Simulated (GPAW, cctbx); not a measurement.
# Structure factors of MnAu by PBE, LDA, revPBE and r²SCAN

MnAu (space group Pm3̄m, No. 221); a = 3.218 Å. The same cell was run with PBE, LDA, revPBE and r²SCAN in GPAW, and the bars show how far three structure factors of the conventional cell lie from those by PBE. The cell and the atoms were relaxed with PBE first. The run is spin-polarised and started ferromagnetic. Core electrons are frozen as in free atoms, for r²SCAN as in those by PBE.

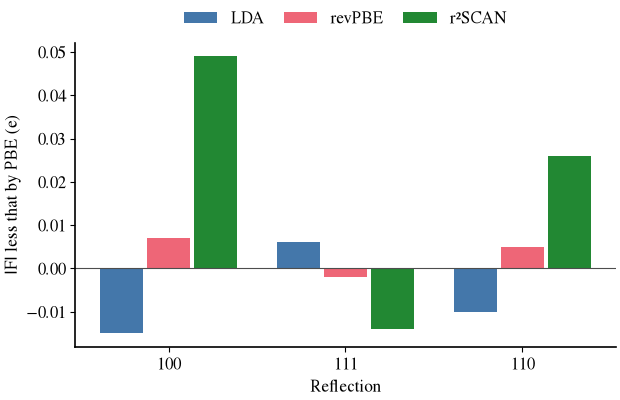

```
functional  F(100) (e)  F(111) (e)  F(110) (e)
       PBE      50.144      44.819      83.697
       LDA      50.129      44.825      83.687
    revPBE      50.151      44.817      83.702
    r²SCAN      50.193      44.805      83.723
```

The largest difference is 0.049 e, by r²SCAN on 100. For comparison, bonding itself changes |F| of 100 by −0.205 e with PBE, so the choice of functional is a small correction to it. Whether MnAu takes this structure at room conditions isn't tested here.

Unless a measurement is named, the values are calculated.

What the underlying runs cost (MnAu), on shared hosts:

| program | run | level | atoms | k-mesh | cutoff | hardware | runs | wall time |
| --- | --- | --- | --- | --- | --- | --- | --- | --- |
| GPAW | SCF and density | PBE, spin-polarised | 2 | 7×7×7 | 450 eV | 4 MPI ranks of Arm Neoverse N1 | 1 | 13 s |
| cctbx | structure factors | – | – | – | – | 1 thread of Arm Neoverse N1 | 4 | 0.42 to 0.46 s each |
| GPAW | SCF and density | LDA, spin-polarised | 2 | 7×7×7 | 450 eV | 4 MPI ranks of Arm Neoverse N1 | 1 | 12 s |
| GPAW | SCF and density | revPBE, spin-polarised | 2 | 7×7×7 | 450 eV | 4 MPI ranks of Arm Neoverse N1 | 1 | 13 s |
| GPAW | SCF and density | r2SCAN, spin-polarised | 2 | 7×7×7 | 450 eV | 4 MPI ranks of Arm Neoverse N1 | 1 | 21 s |

Each time is that of one step. Some steps read the files of earlier runs, which need not all be listed here.
